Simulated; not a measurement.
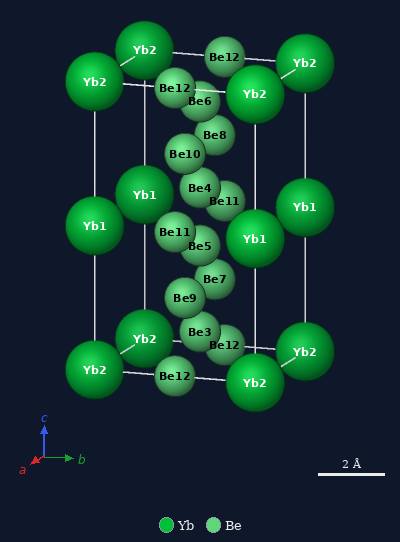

The structure as given in the input (spheres-only view of the cell of the calculation, seen slightly off an axis; atoms are numbered from 1 in the order of the input). An atom can appear more than once, as a periodic image.

Single-point calculation of YbBe5

The run: single-point calculation of YbBe5 (P4/mmm, 12 atoms in the cell). Method and program: DFT PBE, scalar-relativistic, plane waves, PAW, no spin polarisation.

The structure was made by a generator, so it may or may not be a known phase. Figures and captions count atoms from 1; the log counts them from 0 in places.

## What the program printed
```
Engine: dft, aarch64-unknown-linux-gnu
Pseudopotentials: kind: paw
Pseudopotential: Yb, paw, valence charge 24, recommended cutoff 420 eV (normal), Yb.paw
Pseudopotential: Be, paw, valence charge 2, recommended cutoff 420 eV (normal), Be.paw
Functional definition: PBE
  parameter kappa = 0.804
  parameter beta = 0.06672455060314922
  exchange = pbe_x(kappa = kappa, mu = beta*pi^2/3)
  correlation = pbe_c(beta = beta)
Crystal: 12 atoms, lattice volume = 208.912 Å³
Basis set: ecut = 420 eV, 4117 PW (Γ), exchange–correlation on 64×72×128 points (8 copies of the dense FFT grid, shifted against one another)
Bands: 46, of which v1, the nominal top of the filled ones, is band 34 counted from 1 (33 counted from 0)
Symmetry: 16 space group operations
Space group: P4/mmm (ITA 123), of the structure as read, at distance tolerance 5.9e-5 Å
k-points: 36 of 96
Non-local potential: Yb, projectors of the file, l = 0: 3, l = 1: 2, l = 2: 2, l = 3: 3
Non-local potential: Be, projectors of the file, l = 0: 2, l = 1: 2, l = 2: 1
PAW form: soft (Blöchl's): semilocal exchange-correlation on the pseudo side does not see the compensation charge
PAW one-centre angular grid: Yb, 590 points (default); XC on 64 Gauss nodes
PAW one-centre angular grid: Be, 110 points (default); XC on 64 Gauss nodes
Initial density: superposition of atomic densities (neutral atoms: chi_scale 0, normalization atom), corrected by the library's trained network
Initial wavefunctions: pseudopotential atomic-orbital guess
Functional: x = pbe(κ = 0.804, μ = 0.2195149727645171), c = pbe(β = 0.06672455060314922)
SCF iter   1: F=—  HF=-28507.860425 eV  |F-HF|=—  |Δ(HF+E_count)|=         —  Δρ=1.33e-2  dr2=5.77e-1  ethr=1.77e-3  ⟨swp⟩=12.6  Hψ=9935  notcnv=0
preconditioner: auto → Kerker (q_TF=auto, 2.263 Å⁻¹)  [metal: Δε(μ)=0.024 eV  Ē_g=4.032 eV  σ=0.200 eV  W_gap=0.07  n_scr=38 (ndim 8)  ℏωp=18.5 eV  f_vac=0.005  D(μ)=4.82/eV (n_scr^D=36)]
SCF iter   2: F=—  HF=-28507.790748 eV  |F-HF|=—  |Δ(HF+E_count)|=   6.97e-2  Δρ=3.49e-3  dr2=6.14e-2  ethr=8.49e-4  ⟨swp⟩=1.8  Hψ=2228  notcnv=0  defer=6
SCF iter   3: F=—  HF=-28507.770439 eV  |F-HF|=—  |Δ(HF+E_count)|=   2.03e-2  Δρ=2.09e-3  dr2=2.62e-2  ethr=9.02e-5  ⟨swp⟩=2.1  Hψ=2464  notcnv=0  defer=6
SCF iter   4: F=—  HF=-28507.766089 eV  |F-HF|=—  |Δ(HF+E_count)|=   4.35e-3  Δρ=2.32e-3  dr2=1.03e-2  ethr=3.85e-5  ⟨swp⟩=2.3  Hψ=2606  notcnv=0  defer=6
SCF iter   5: F=—  HF=-28507.768471 eV  |F-HF|=—  |Δ(HF+E_count)|=   2.38e-3  Δρ=3.72e-3  dr2=3.03e-2  ethr=1.52e-5  ⟨swp⟩=2.4  Hψ=2628  notcnv=0  defer=6  recentre
SCF iter   6: F=—  HF=-28507.765803 eV  |F-HF|=—  |Δ(HF+E_count)|=   2.67e-3  Δρ=2.61e-4  dr2=2.56e-4  ethr=1.52e-5  ⟨swp⟩=1.4  Hψ=2132  notcnv=0  defer=7
SCF iter   7: F=—  HF=-28507.765854 eV  |F-HF|=—  |Δ(HF+E_count)|=   5.12e-5  Δρ=2.47e-4  dr2=1.42e-4  ethr=3.77e-7  ⟨swp⟩=2.0  Hψ=2621  notcnv=0  defer=8
SCF iter   8: F=—  HF=-28507.765864 eV  |F-HF|=—  |Δ(HF+E_count)|=   9.40e-6  Δρ=7.18e-5  dr2=1.53e-5  ethr=2.09e-7  ⟨swp⟩=1.8  Hψ=1843  notcnv=0  defer=8
SCF iter   9: F=—  HF=-28507.765774 eV  |F-HF|=—  |Δ(HF+E_count)|=   9.00e-5  Δρ=3.98e-5  dr2=3.44e-6  ethr=2.24e-8  ⟨swp⟩=2.1  Hψ=2407  notcnv=0  defer=8
SCF iter  10: F=—  HF=-28507.765773 eV  |F-HF|=—  |Δ(HF+E_count)|=   1.50e-7  Δρ=1.25e-5  dr2=3.29e-7  ethr=5.06e-9  ⟨swp⟩=1.2  Hψ=1554  notcnv=0  defer=8
SCF iter  11: F=-28507.765773 eV  HF=-28507.765773 eV  |F-HF|=2.31e-9  |Δ(HF+E_count)|=   1.15e-8  Δρ=1.43e-6  dr2=2.54e-9  ethr=1.47e-10  ⟨swp⟩=12.7  Hψ=8824  notcnv=0
SCF 1 converged in 11 iterations: F = -28507.765773 eV  dr2 = 2.54e-9
  greatest PAW one-centre occupation: 0.996 electrons in one spin orbital (limit 2), on the Yb atom at site 1 (counted from 0), in its partial waves of l = 0
```

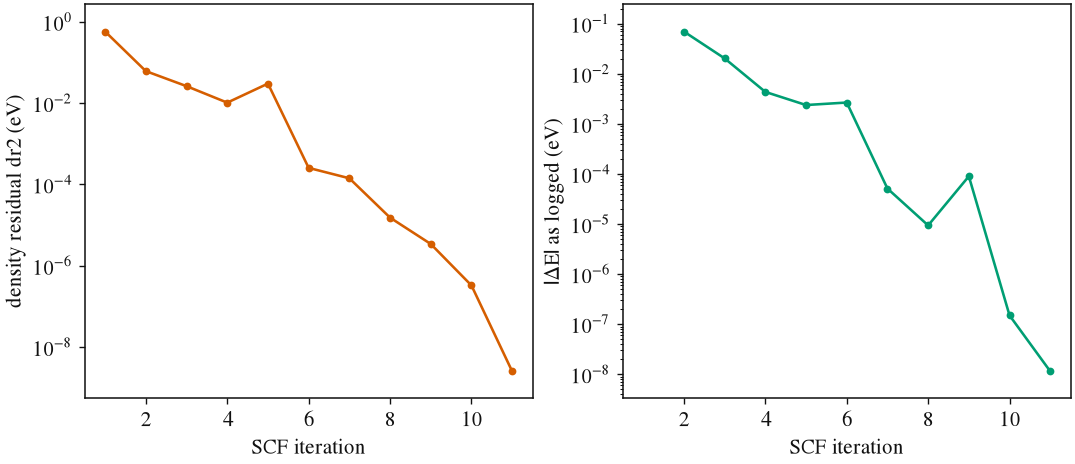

Convergence of the self-consistent field: density residual dr2 and size of the energy change against the SCF iteration. The residual comes down, with one marked jump up, by a factor of about 3, at step 5.

```
SCF converged after 11 iterations
Free energy (F): -28507.765773 eV
Harris-Foulkes:  -28507.765773 eV  (|F-HF|=2.31e-9)
Internal energy: -28507.642416 eV  (E = F + TS)
E sigma→0 (E₀):  -28507.704095 eV
Entropy (-TS):   -0.123357 eV (-10.280 meV/atom)
Fermi energy:    5.765050 eV
--- Per-component energies (eV) ---
  E_band       = -204.682585
  E_kinetic    = 891.712133
  E_local      = -15438.586469  (includes V_loc(G=0)·N_el)
  E_nonlocal   = 1160.402730
  E_hartree    = 6783.020957
  E_xc         = -510.355193
  E_vxc        = -596.035126  (∫ρ·V_xc dr)
  E_paw        = -15309.019004  (= ΣΔE_a)
  E_vpaw       = 211.787995  (= ΣTr[D̂ρ^β])
  E_aug_tail   = -0.000000  (compensation charges beyond the density's cutoff)
  E_ewald      = -6084.817569
  E_smearing   = -0.123357  (= −TS)
  E_closure    = -0.000000  (closes the sum)
  Σ components = -28507.765773   (vs F -28507.765773, Δ=0.00e0)
--- Forces (eV/Å), atoms counted from 1 ---
  atom   1  Yb     0.00000000     0.00000000     0.00000000
  atom   2  Yb     0.00000000     0.00000000     0.00000000
  atom   3  Be     0.03633432    -0.00000000    -0.00000000
  atom   4  Be     0.03633432    -0.00000000    -0.00000000
  atom   5  Be    -0.03633432     0.00000000    -0.00000000
  atom   6  Be    -0.03633432     0.00000000    -0.00000000
  atom   7  Be    -0.00000000     0.03086766     0.00000000
  atom   8  Be    -0.00000000     0.03086766     0.00000000
  atom   9  Be    -0.00000000    -0.03086766    -0.00000000
  atom  10  Be    -0.00000000    -0.03086766    -0.00000000
  atom  11  Be     0.00000000    -0.00000000     0.00000000
  atom  12  Be     0.00000000    -0.00000000    -0.00000000
  max |Σ_I F_I| component: 1.04e-17 eV/Å
--- Stress (GPa, compression-positive) ---
       -0.078057       0.000000       0.000000
        0.000000       0.050987       0.000000
        0.000000       0.000000       0.115668
  P = ⅓ Tr σ = 0.0295 GPa (0.295 kbar)
--- Band table (eV; the first three rows and the last of 36) ---
  k-point 0: bands = ["-46.0318", "-46.0315", "-18.4811", "-18.4789", "-18.4280", "-18.4072", "-18.4068", "-18.4052", "-2.1907", "-0.9167", "-0.6874", "2.5113", "2.8917", "2.8923", "3.1937", "3.3246", "3.3737", "3.6416", "4.2810", "5.1260", "5.2368", "5.2644", "5.3013", "5.3045", "5.3295", "5.3385", "5.3424", "5.3433", "5.3723", "5.3740", "5.3838", "5.3848", "5.3917", "5.4985", "5.5217", "5.5783", "5.6150", "7.2985", "7.3829", "8.2309", "8.2628", "8.2629", "8.3301", "8.6338", "8.7331", "8.8914"]
  k-point 1: bands = ["-46.0317", "-46.0315", "-18.4808", "-18.4792", "-18.4250", "-18.4103", "-18.4065", "-18.4054", "-2.1019", "-1.4078", "-0.0464", "1.7937", "2.9463", "2.9760", "3.1545", "3.2793", "3.4068", "4.0125", "4.3201", "5.2194", "5.2367", "5.2840", "5.2874", "5.3013", "5.3308", "5.3371", "5.3443", "5.3448", "5.3569", "5.3713", "5.3786", "5.3857", "5.3906", "5.5757", "5.6610", "5.8160", "5.8250", "6.8373", "7.0509", "7.5976", "8.1553", "8.3341", "8.4374", "8.5532", "8.6485", "8.7690"]
  k-point 2: bands = ["-46.0316", "-46.0316", "-18.4800", "-18.4800", "-18.4176", "-18.4176", "-18.4060", "-18.4060", "-1.8381", "-1.8381", "0.8274", "0.8274", "3.0650", "3.0650", "3.0942", "3.0942", "3.6475", "3.6475", "5.1126", "5.1126", "5.2351", "5.2351", "5.2993", "5.2993", "5.3339", "5.3339", "5.3476", "5.3476", "5.3695", "5.3695", "5.3881", "5.3881", "5.4052", "5.4052", "6.1036", "6.1036", "6.3980", "6.3980", "6.6256", "6.6256", "8.1290", "8.1290", "8.5282", "8.5282", "8.6694", "8.6694"]
  k-point 35: bands = ["-46.0314", "-46.0314", "-18.4782", "-18.4782", "-18.4259", "-18.4259", "-18.4152", "-18.4152", "-0.3400", "-0.3400", "-0.0692", "-0.0692", "2.0053", "2.0053", "2.1134", "2.1134", "3.5672", "3.5672", "4.1224", "4.1224", "5.2793", "5.2793", "5.2921", "5.2921", "5.2971", "5.2971", "5.3288", "5.3288", "5.3303", "5.3303", "5.3625", "5.3625", "5.3834", "5.3834", "6.5315", "6.5315", "7.0151", "7.0151", "7.3818", "7.3818", "7.7449", "7.7449", "9.8754", "9.8754", "10.0701", "10.0701"]
```

This output came from the following input.

## The input
```yaml
crystal:
  lattice:
    - [0.0, 4.4899982901, 0.0]
    - [0.0, 0.0, 5.1813337525]
    - [8.9799965802, 0.0, 0.0]
  atoms:
    - { symbol: Yb, position: [1.0, 0.0, 0.5] }
    - { symbol: Yb, position: [0.0, 0.0, 0.0] }
    - { symbol: Be, position: [0.5, 0.5, 0.1007178234] }
    - { symbol: Be, position: [0.5, 0.5, 0.6007178234] }
    - { symbol: Be, position: [0.5, 0.5, 0.3992821766] }
    - { symbol: Be, position: [0.5, 0.5, 0.8992821766] }
    - { symbol: Be, position: [0.2014356469, 0.5, 0.25] }
    - { symbol: Be, position: [0.2014356469, 0.5, 0.75] }
    - { symbol: Be, position: [0.7985643531, 0.5, 0.25] }
    - { symbol: Be, position: [0.7985643531, 0.5, 0.75] }
    - { symbol: Be, position: [1.0, 0.5, 0.5] }
    - { symbol: Be, position: [0.0, 0.5, 0.0] }
basis:
  ecutwfc: 420
kpoints:
  mp_grid: { grid: [6, 4, 4] }
hamiltonian:
  xc: pbe
scf:
  occupations: { method: gaussian, width: 0.2 }
  lower_state_search: "off"
output:
  forces: true
  stress: true
  eigenvalues: true
```

Command:
```bash
dft run input.yaml --threads 1 --pin off --max-ram 2560MiB --backend cpu --events-out ev --progress --plain --runs-dir out
```

## Results in brief

- outcome: converged
- space group (tolerance 0.01 Å): P4/mmm (123)
- electrons treated: 68
- free energy: −28507.7658 eV
- Fermi energy: 5.765 eV
- gap on the k-point mesh: none (metallic)
- pressure: 0.03 GPa
- largest force (length of the vector): 0.036 eV/Å
- hardware: 1 thread of Arm Neoverse N1, 54 GiB of memory available, shared host
- wall time: 48 s
- peak memory: 0.56 GiB
